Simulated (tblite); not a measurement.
**Run report: C₃H₁₅N₂PSi₂, geometry relaxation (part 1 of 3)**

The run: geometry relaxation of C₃H₁₅N₂PSi₂. Method and program: GFN2-xTB geometry optimisation, gas phase (tblite 0.8.0).

It belongs to a series of runs on one base structure; here: constitutional isomer.

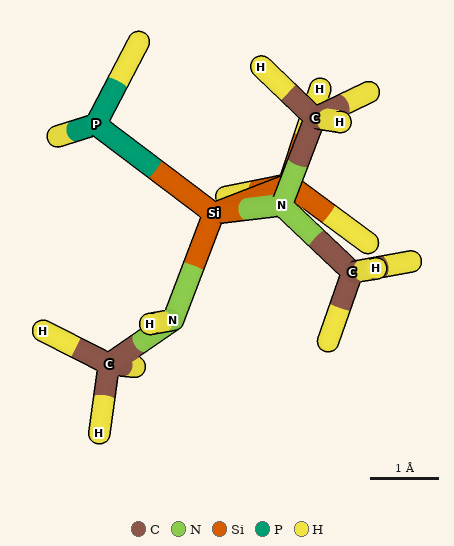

Figure 1. The input geometry (stick view, seen at a tilt).

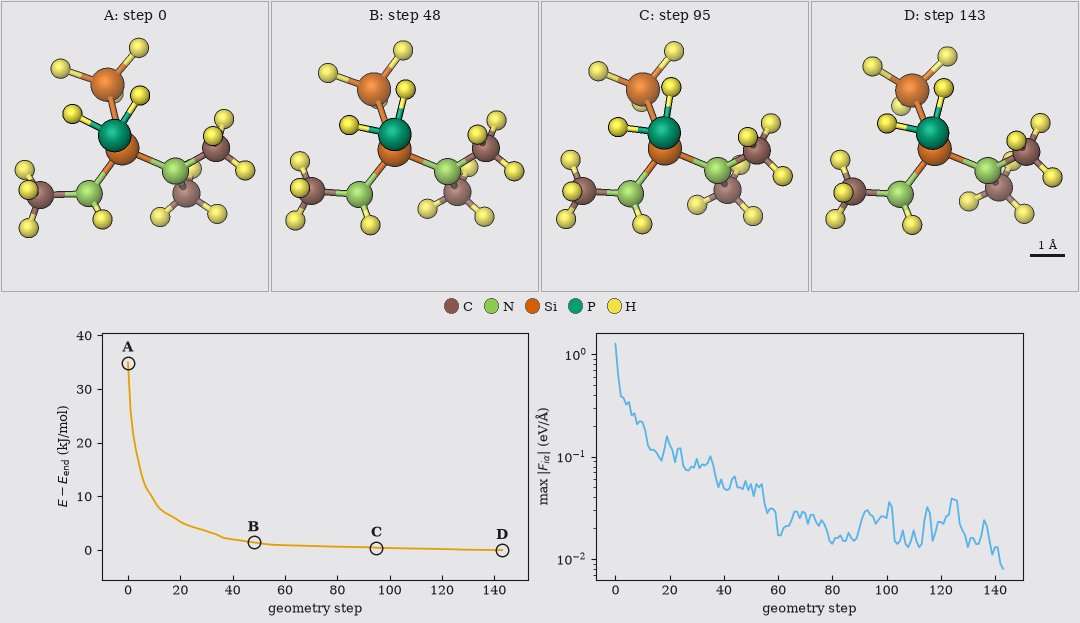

Figure 2. Frames of the relaxation (ball-and-stick view, seen at a tilt) above the curves, on which the letters mark them (steps are counted from 0).

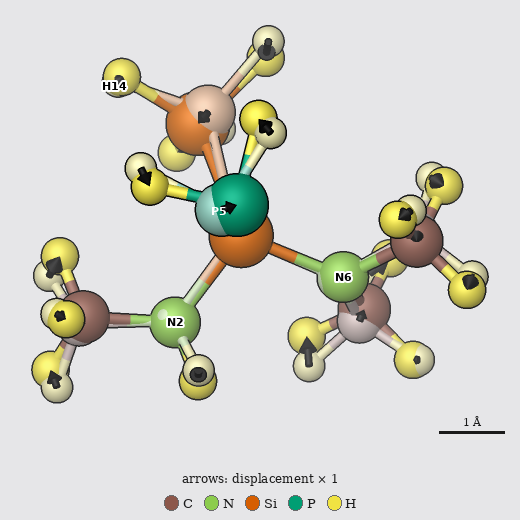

Figure 3. Start (faint) and end (solid) with the displacements as black arrows, at true length (ball-and-stick view, seen at a tilt). The two geometries are laid on each other by the best rigid fit. After 143 geometry steps the energy has fallen by 34.9 kJ/mol. The largest force component goes from 1.3 to 0.008 eV/Å. The atom that moves furthest after the best rigid fit is H13 (0.76 Å). Largest moves by element: H 0.76 Å, Si 0.27 Å, P 0.25 Å, C 0.24 Å, N 0.07 Å. Among the contacts that change: Si3–P5 2.217 → 2.270 Å, N2–Si3 1.702 → 1.735 Å, N6–C7 1.467 → 1.438 Å, P5–H16 1.413 → 1.384 Å. Among the angles that change: Si3–N2–H12 105.7° → 115.9°, N2–Si3–Si4 115.5° → 106.2°, N2–Si3–P5 105.2° → 110.8°. (Atoms are counted from 1 in the order of the input.)

The input and output of the run follow.

**Input file**
```
{"job": {"kind": "relax", "xc": "GFN2-xTB", "basis": "xTB"}, "charge": 0, "multiplicity": 1}
C      2.702900     1.060700    -0.666800
N      1.270000     1.119800    -0.372500
Si     0.315800    -0.165700     0.205900
Si     0.259500    -2.059000    -1.147600
P      1.092700    -0.598000     2.237000
N     -1.227100     0.625300     0.376100
C     -2.313300     0.013700     1.150100
C     -1.834800     1.334300    -0.757100
H      3.301100     0.867200     0.229400
H      3.010200     2.023800    -1.076700
H      2.916300     0.294700    -1.416300
H      1.090000     1.901100     0.256700
H     -0.282300    -1.761800    -2.485300
H      1.634400    -2.635800    -1.286600
H     -0.610300    -3.098600    -0.515900
H      0.298600    -1.736300     2.502400
H      2.236400    -1.322400     1.828800
H     -3.097400     0.737900     1.386800
H     -1.969200    -0.364300     2.128300
H     -2.769300    -0.820500     0.614900
H     -2.650300     1.999700    -0.421200
H     -2.258400     0.627000    -1.489400
H     -1.120300     1.984300    -1.270800
```

The first line tells a small driver script what to run in tblite; the rest is the geometry in Å.

Command:
```bash
OMP_NUM_THREADS=1 python <driver script> task.json out
```

**What the program printed**
```
step      E/eV     max force
  0    -704.83700    1.362
  1    -704.93009    0.669
  2    -704.97540    0.394
  3    -705.00489    0.402
  4    -705.02719    0.452
  5    -705.04960    0.473
  6    -705.06677    0.340
  7    -705.07921    0.287
  8    -705.08692    0.225
  9    -705.09465    0.263
 10    -705.10357    0.270
 11    -705.11201    0.213
 12    -705.11822    0.155
 13    -705.12253    0.125
 14    -705.12605    0.132
 15    -705.12920    0.157
 16    -705.13202    0.135
 17    -705.13463    0.117
 18    -705.13744    0.147
 19    -705.14079    0.195
 20    -705.14432    0.154
 21    -705.14717    0.141
 22    -705.14937    0.103
 23    -705.15136    0.131
 24    -705.15323    0.128
 25    -705.15492    0.105
 26    -705.15633    0.106
 27    -705.15762    0.086
 28    -705.15904    0.101
 29    -705.16073    0.123
 30    -705.16260    0.119
 31    -705.16434    0.089
 32    -705.16578    0.093
 33    -705.16726    0.088
 34    -705.16929    0.121
 35    -705.17188    0.132
 36    -705.17438    0.111
 37    -705.17602    0.078
 38    -705.17691    0.055
 39    -705.17766    0.068
 40    -705.17842    0.061
 41    -705.17908    0.060
 42    -705.17970    0.060
 43    -705.18042    0.074
 44    -705.18133    0.077
 45    -705.18226    0.068
 46    -705.18302    0.057
 47    -705.18360    0.069
 48    -705.18417    0.074
 49    -705.18490    0.059
 50    -705.18567    0.061
 51    -705.18642    0.060
 52    -705.18710    0.069
 53    -705.18772    0.078
 54    -705.18827    0.061
 55    -705.18868    0.037
 56    -705.18897    0.040
 57    -705.18920    0.039
 58    -705.18940    0.038
 59    -705.18957    0.029
 60    -705.18971    0.024
 61    -705.18982    0.022
 62    -705.18994    0.025
 63    -705.19008    0.028
 64    -705.19024    0.025
 65    -705.19040    0.025
 66    -705.19055    0.031
 67    -705.19071    0.033
 68    -705.19086    0.028
 69    -705.19100    0.033
 70    -705.19113    0.033
 71    -705.19127    0.025
 72    -705.19145    0.029
 73    -705.19165    0.030
 74    -705.19183    0.026
 75    -705.19200    0.025
 76    -705.19216    0.028
 77    -705.19230    0.023
 78    -705.19241    0.024
 79    -705.19249    0.022
 80    -705.19257    0.017
 81    -705.19265    0.021
 82    -705.19275    0.021
 83    -705.19284    0.018
 84    -705.19292    0.021
 85    -705.19302    0.021
 86    -705.19311    0.020
 87    -705.19319    0.019
 88    -705.19326    0.020
 89    -705.19332    0.020
 90    -705.19342    0.023
 91    -705.19360    0.028
 92    -705.19385    0.033
 93    -705.19412    0.036
 94    -705.19435    0.033
 95    -705.19456    0.035
 96    -705.19475    0.033
 97    -705.19493    0.031
 98    -705.19505    0.027
 99    -705.19515    0.028
100    -705.19527    0.026
101    -705.19545    0.037
102    -705.19562    0.033
103    -705.19574    0.021
104    -705.19581    0.018
105    -705.19588    0.018
106    -705.19595    0.020
107    -705.19600    0.015
108    -705.19605    0.016
109    -705.19610    0.016
110    -705.19617    0.022
111    -705.19625    0.019
112    -705.19632    0.017
113    -705.19637    0.018
114    -705.19644    0.029
115    -705.19654    0.038
116    -705.19665    0.035
117    -705.19674    0.019
118    -705.19680    0.022
119    -705.19686    0.027
120    -705.19695    0.026
121    -705.19708    0.027
122    -705.19723    0.028
123    -705.19737    0.036
124    -705.19754    0.046
125    -705.19776    0.049
126    -705.19798    0.048
127    -705.19819    0.032
128    -705.19832    0.020
129    -705.19839    0.018
130    -705.19845    0.018
131    -705.19852    0.022
132    -705.19858    0.020
133    -705.19866    0.017
134    -705.19873    0.018
135    -705.19881    0.020
136    -705.19888    0.025
137    -705.19894    0.021
138    -705.19898    0.019
139    -705.19902    0.014
140    -705.19905    0.017
141    -705.19908    0.017
142    -705.19910    0.012
143    -705.19912    0.009
```

**Trajectory as extended XYZ (Å, eV, eV/Å), 21 of the 144 frames kept, from step=0 to step=143**
```
23
Properties=species:S:1:pos:R:3:forces:R:3 step=0 energy=-704.83700
C     2.7029    1.0607   -0.6668   -0.4840   0.1020   0.0030
N     1.2700    1.1198   -0.3725    0.9560   0.9310  -0.2740
Si    0.3158   -0.1657    0.2059   -0.8910  -0.8190  -0.3490
Si    0.2595   -2.0590   -1.1476    0.2210  -0.2160  -0.0050
P     1.0927   -0.5980    2.2370    0.1230  -0.6180   0.9850
N    -1.2271    0.6253    0.3761   -1.2640   0.3970   0.0670
C    -2.3133    0.0137    1.1501    0.6290  -0.0650   0.4010
C    -1.8348    1.3343   -0.7571    0.1570   0.0460   0.0430
H     3.3011    0.8672    0.2294    0.0000  -0.1150  -0.0040
H     3.0102    2.0238   -1.0767    0.0170  -0.0070  -0.0120
H     2.9163    0.2947   -1.4163   -0.2110   0.0090   0.1950
H     1.0900    1.9011    0.2567    0.1780   0.1860  -0.3340
H    -0.2823   -1.7618   -2.4853    0.0780  -0.1550   0.1060
H     1.6344   -2.6358   -1.2866   -0.4970   0.0810  -0.0390
H    -0.6103   -3.0986   -0.5159    0.2730   0.2420  -0.2570
H     0.2986   -1.7363    2.5024    0.4920   0.3390  -0.1760
H     2.2364   -1.3224    1.8288   -0.6180   0.1650   0.0390
H    -3.0974    0.7379    1.3868    0.1480   0.1150  -0.2280
H    -1.9692   -0.3643    2.1283    0.2600   0.1060  -0.4760
H    -2.7693   -0.8205    0.6149   -0.0790  -0.0900  -0.1210
H    -2.6503    1.9997   -0.4212    0.2840  -0.3780   0.1110
H    -2.2584    0.6270   -1.4894    0.0890   0.1430   0.1370
H    -1.1203    1.9843   -1.2708    0.1410  -0.3990   0.1890
23
Properties=species:S:1:pos:R:3:forces:R:3 step=7 energy=-705.07921
C     2.6780    1.0679   -0.6602    0.0050  -0.0510  -0.0170
N     1.2632    1.1600   -0.3705    0.1210   0.1540   0.0200
Si    0.2778   -0.1429    0.2240    0.0810  -0.0390   0.0200
Si    0.2665   -2.0385   -1.1494    0.0690   0.0170   0.0210
P     1.0623   -0.5873    2.3201   -0.1020  -0.2650  -0.0450
N    -1.2653    0.6452    0.3881   -0.0370  -0.0780  -0.0750
C    -2.3039    0.0064    1.1539    0.0970  -0.0010   0.0460
C    -1.8299    1.3262   -0.7521    0.0490  -0.0020  -0.0210
H     3.2894    0.8468    0.2255   -0.0770  -0.0090   0.0270
H     3.0222    2.0172   -1.0802   -0.0300  -0.1050   0.0060
H     2.8573    0.2816   -1.3899   -0.0840  -0.0600  -0.0410
H     1.1177    1.9868    0.1950   -0.1250   0.1550  -0.0600
H    -0.2699   -1.8008   -2.4915    0.0090   0.0050  -0.0340
H     1.5937   -2.6503   -1.3071   -0.0350   0.0360  -0.0190
H    -0.5777   -3.0892   -0.5570    0.0050   0.0270  -0.0150
H     0.3550   -1.7649    2.4921   -0.0700   0.0670   0.0570
H     2.1346   -1.3149    1.8232    0.0090   0.1750   0.0080
H    -3.0791    0.7472    1.3717    0.0290  -0.1090   0.1430
H    -1.8756   -0.3632    2.0844   -0.0830  -0.0280   0.0190
H    -2.7755   -0.8283    0.6140    0.0430   0.0270   0.0410
H    -2.6361    1.9787   -0.4001    0.1350   0.0500  -0.1260
H    -2.2556    0.6307   -1.4900    0.0280   0.0110   0.0660
H    -1.0537    1.9126   -1.2338   -0.0370   0.0230  -0.0200
23
Properties=species:S:1:pos:R:3:forces:R:3 step=14 energy=-705.12605
C     2.6584    1.0563   -0.6542   -0.0150  -0.0030  -0.0040
N     1.2536    1.2037   -0.3504    0.0350  -0.0160  -0.0700
Si    0.2903   -0.1201    0.2308    0.0130  -0.0440   0.1170
Si    0.2798   -2.0135   -1.1566    0.0550   0.0410   0.0190
P     1.0068   -0.6103    2.3442   -0.0590  -0.0630  -0.1000
N    -1.2614    0.6345    0.3861   -0.0350   0.0520   0.0330
C    -2.2834   -0.0078    1.1686    0.0170   0.0120   0.0270
C    -1.8065    1.3193   -0.7595   -0.0230   0.0220   0.0090
H     3.2624    0.8217    0.2330   -0.0200  -0.0040  -0.0300
H     3.0372    1.9801   -1.0948    0.0040  -0.0460   0.0070
H     2.7865    0.2520   -1.3791   -0.0300  -0.0120   0.0520
H     1.0871    2.0814    0.1279   -0.0320  -0.0690  -0.0240
H    -0.2560   -1.8082   -2.5019   -0.0160   0.0750  -0.0750
H     1.5897   -2.6465   -1.3275    0.0840   0.0250  -0.0040
H    -0.5633   -3.0673   -0.5762   -0.0430   0.0060   0.0520
H     0.3214   -1.8073    2.5053    0.0540   0.0760  -0.0890
H     2.1169   -1.2577    1.8244   -0.0180   0.0190   0.1080
H    -3.0564    0.7186    1.4289   -0.0060   0.0150   0.0220
H    -1.8481   -0.3887    2.0916    0.0240  -0.0340  -0.0390
H    -2.7641   -0.8354    0.6295    0.0090  -0.0160   0.0150
H    -2.5878    2.0076   -0.4309   -0.0150   0.0280   0.0030
H    -2.2483    0.6243   -1.4856    0.0190   0.0120   0.0030
H    -1.0196    1.8902   -1.2437   -0.0010  -0.0760  -0.0330
23
Properties=species:S:1:pos:R:3:forces:R:3 step=21 energy=-705.14717
C     2.6413    1.0319   -0.6552   -0.0350   0.0040   0.0100
N     1.2375    1.2023   -0.3703   -0.0110  -0.0210  -0.0220
Si    0.2839   -0.1122    0.2379    0.0290  -0.0650   0.0130
Si    0.3043   -1.9908   -1.1708   -0.0210   0.0750   0.0290
P     0.9597   -0.6101    2.3513   -0.0210   0.0360   0.0240
N    -1.2635    0.6497    0.4011    0.0140   0.0160   0.0230
C    -2.2716   -0.0095    1.1856   -0.0040  -0.0380   0.0160
C    -1.8014    1.3200   -0.7556   -0.0010  -0.0180  -0.0470
H     3.2378    0.8040    0.2386   -0.0360  -0.0260  -0.0040
H     3.0451    1.9378   -1.1077   -0.0160  -0.0340  -0.0470
H     2.7418    0.2056   -1.3591    0.0790   0.0210   0.0280
H     1.0464    2.0902    0.0762    0.0730  -0.0070  -0.0100
H    -0.2371   -1.7590   -2.5154    0.0340   0.0150   0.0170
H     1.6249   -2.6112   -1.3388   -0.0210   0.0240  -0.0010
H    -0.5584   -3.0212   -0.5684    0.0310  -0.0090  -0.0380
H     0.3116   -1.8258    2.4424   -0.0330  -0.0430  -0.0240
H     2.1132   -1.2196    1.8969    0.0410   0.0300   0.0100
H    -3.0454    0.7019    1.4814    0.0140   0.0240   0.0040
H    -1.8131   -0.4211    2.0824    0.0240   0.0390   0.0600
H    -2.7510   -0.8345    0.6450   -0.0610  -0.0120  -0.0800
H    -2.5640    2.0401   -0.4526    0.0090   0.0010   0.0310
H    -2.2489    0.6197   -1.4685   -0.1160  -0.0810   0.0010
H    -0.9978    1.8388   -1.2662    0.0270   0.0690   0.0080
23
Properties=species:S:1:pos:R:3:forces:R:3 step=29 energy=-705.16073
C     2.6321    1.0043   -0.6620    0.0190  -0.0200   0.0030
N     1.2267    1.1908   -0.4001    0.0410   0.0090   0.0110
Si    0.2820   -0.1041    0.2576    0.0570  -0.0760  -0.0780
Si    0.3171   -1.9536   -1.1740   -0.0080  -0.0010  -0.0050
P     0.9159   -0.6158    2.3761   -0.0250   0.0680   0.0350
N    -1.2649    0.6523    0.4085    0.0340   0.0250   0.0270
C    -2.2655   -0.0117    1.1947   -0.0180   0.0050   0.0280
C    -1.8069    1.3075   -0.7531   -0.0230   0.0210  -0.0120
H     3.2034    0.7898    0.2499    0.0500   0.0420  -0.0030
H     3.0427    1.8949   -1.1373    0.0290  -0.0180   0.0140
H     2.7540    0.1615   -1.3404   -0.0070  -0.0260  -0.0100
H     1.0580    2.0879    0.0350    0.0010   0.0280  -0.0020
H    -0.2045   -1.7051   -2.5226    0.0090   0.0150   0.0170
H     1.6394   -2.5658   -1.3457    0.0160   0.0050   0.0020
H    -0.5371   -3.0013   -0.5927    0.0040  -0.0250  -0.0440
H     0.3006   -1.8525    2.3821    0.0240  -0.0580   0.0140
H     2.1184   -1.1597    1.9652   -0.0010   0.0080  -0.0100
H    -3.0271    0.7007    1.5137   -0.0530   0.0560   0.0000
H    -1.7940   -0.4295    2.0819   -0.0180  -0.0350   0.0370
H    -2.7586   -0.8199    0.6398   -0.0350  -0.0280  -0.0010
H    -2.5429    2.0524   -0.4494   -0.0640   0.0350   0.0420
H    -2.2921    0.6000   -1.4346   -0.0460  -0.0380  -0.0210
H    -1.0015    1.8039   -1.2826    0.0130   0.0070  -0.0450
23
Properties=species:S:1:pos:R:3:forces:R:3 step=36 energy=-705.17438
C     2.6544    0.9739   -0.6658    0.0130   0.0150   0.0210
N     1.2482    1.1762   -0.4091    0.0040  -0.0290   0.0470
Si    0.2830   -0.1061    0.2568   -0.0440   0.0620  -0.0360
Si    0.3330   -1.9413   -1.1866   -0.0210   0.0130  -0.0250
P     0.8574   -0.6151    2.3928    0.0300   0.0190   0.0210
N    -1.2671    0.6527    0.4135   -0.0230  -0.0380  -0.0120
C    -2.2736   -0.0009    1.2103   -0.0210   0.0110  -0.0390
C    -1.8360    1.2989   -0.7454   -0.0140  -0.0350   0.0500
H     3.2295    0.8055    0.2535    0.0200  -0.0490   0.0020
H     3.0749    1.8444   -1.1689   -0.0300   0.0080  -0.0440
H     2.7748    0.1069   -1.3152   -0.0040   0.0050   0.0540
H     1.0860    2.0899   -0.0047   -0.0190  -0.0420   0.0000
H    -0.1710   -1.6387   -2.5300    0.0120  -0.0110  -0.0090
H     1.6680   -2.5230   -1.3503    0.0390  -0.0300  -0.0180
H    -0.5160   -3.0245   -0.6666    0.0100   0.0060  -0.0220
H     0.3326   -1.8945    2.3548    0.0010  -0.0200   0.0080
H     2.1078   -1.0756    2.0252    0.0160   0.0230  -0.0010
H    -3.0249    0.7284    1.5255    0.0330  -0.0150   0.0300
H    -1.8178   -0.4434    2.0976    0.0010   0.0810  -0.0630
H    -2.7876   -0.7957    0.6500    0.0130   0.0150   0.0190
H    -2.5516    2.0589   -0.4186    0.0340   0.0000  -0.0520
H    -2.3663    0.5805   -1.3870    0.0320   0.0590   0.0100
H    -1.0424    1.7697   -1.3218   -0.0840  -0.0460   0.0560
23
Properties=species:S:1:pos:R:3:forces:R:3 step=43 energy=-705.18042
C     2.6663    0.9586   -0.6576   -0.0290  -0.0210   0.0030
N     1.2615    1.1626   -0.3955   -0.0340  -0.0280   0.0130
Si    0.2760   -0.1098    0.2555   -0.0570   0.0460   0.0120
Si    0.3480   -1.9335   -1.2030   -0.0150   0.0070  -0.0160
P     0.8332   -0.6141    2.3992    0.0140   0.0110   0.0100
N    -1.2769    0.6481    0.4113   -0.0220  -0.0090  -0.0320
C    -2.2833    0.0068    1.2159    0.0230   0.0110   0.0080
C    -1.8574    1.2932   -0.7396    0.0220   0.0010  -0.0240
H     3.2546    0.8022    0.2563   -0.0170   0.0420   0.0000
H     3.0753    1.8153   -1.1942   -0.0070  -0.0140   0.0230
H     2.7795    0.0746   -1.2834   -0.0020  -0.0200  -0.0030
H     1.0869    2.0850   -0.0201    0.0110  -0.0140   0.0260
H    -0.1482   -1.6128   -2.5447    0.0200  -0.0080  -0.0250
H     1.6870   -2.5109   -1.3619    0.0180  -0.0140  -0.0180
H    -0.5006   -3.0302   -0.7145    0.0010  -0.0010  -0.0030
H     0.3580   -1.9131    2.3466    0.0090  -0.0070   0.0050
H     2.1080   -1.0217    2.0538    0.0100   0.0120  -0.0090
H    -3.0214    0.7441    1.5446    0.0170  -0.0250  -0.0220
H    -1.8166   -0.4290    2.0980   -0.0030  -0.0170   0.0070
H    -2.8070   -0.7856    0.6604    0.0090   0.0410   0.0600
H    -2.5543    2.0723   -0.4163    0.0220  -0.0390  -0.0060
H    -2.4050    0.5792   -1.3697   -0.0020   0.0340   0.0100
H    -1.0685    1.7455   -1.3312    0.0130   0.0120  -0.0200
23
Properties=species:S:1:pos:R:3:forces:R:3 step=50 energy=-705.18567
C     2.6593    0.9360   -0.6462    0.0210   0.0070  -0.0070
N     1.2583    1.1441   -0.3790   -0.0160   0.0240  -0.0410
Si    0.2606   -0.1212    0.2575    0.0080  -0.0070   0.0260
Si    0.3618   -1.9237   -1.2273    0.0160  -0.0540  -0.0240
P     0.8206   -0.6097    2.4075   -0.0140  -0.0270  -0.0410
N    -1.2882    0.6416    0.4007   -0.0210  -0.0250  -0.0210
C    -2.2864    0.0197    1.2288   -0.0130  -0.0110   0.0150
C    -1.8685    1.2903   -0.7473   -0.0150   0.0200  -0.0210
H     3.2588    0.8188    0.2653   -0.0210  -0.0070   0.0380
H     3.0595    1.7786   -1.2093    0.0080   0.0160  -0.0320
H     2.7749    0.0344   -1.2451   -0.0050  -0.0240   0.0020
H     1.0923    2.0688   -0.0081   -0.0220   0.0160   0.0410
H    -0.1091   -1.5992   -2.5783    0.0090   0.0100   0.0030
H     1.7027   -2.5050   -1.3859   -0.0180   0.0220   0.0100
H    -0.4850   -3.0322   -0.7626   -0.0080   0.0010  -0.0060
H     0.3943   -1.9274    2.3480    0.0290   0.0230   0.0130
H     2.1138   -0.9628    2.0671   -0.0100  -0.0010  -0.0030
H    -3.0146    0.7623    1.5635    0.0140   0.0290  -0.0020
H    -1.8080   -0.4156    2.1047    0.0070   0.0080   0.0320
H    -2.8295   -0.7744    0.6988   -0.0020   0.0030  -0.0190
H    -2.5480    2.0806   -0.4204   -0.0100   0.0270   0.0310
H    -2.4418    0.5922   -1.3705    0.0220  -0.0400   0.0060
H    -1.0825    1.7305   -1.3518    0.0410  -0.0110   0.0000
```

Run time: the GFN2-xTB geometry optimisation behind this (23 atoms in its input) took 2.7 s of wall time on one thread of Arm Neoverse N1, with a peak memory of 0.18 GiB. The host was shared, so the time is rough.
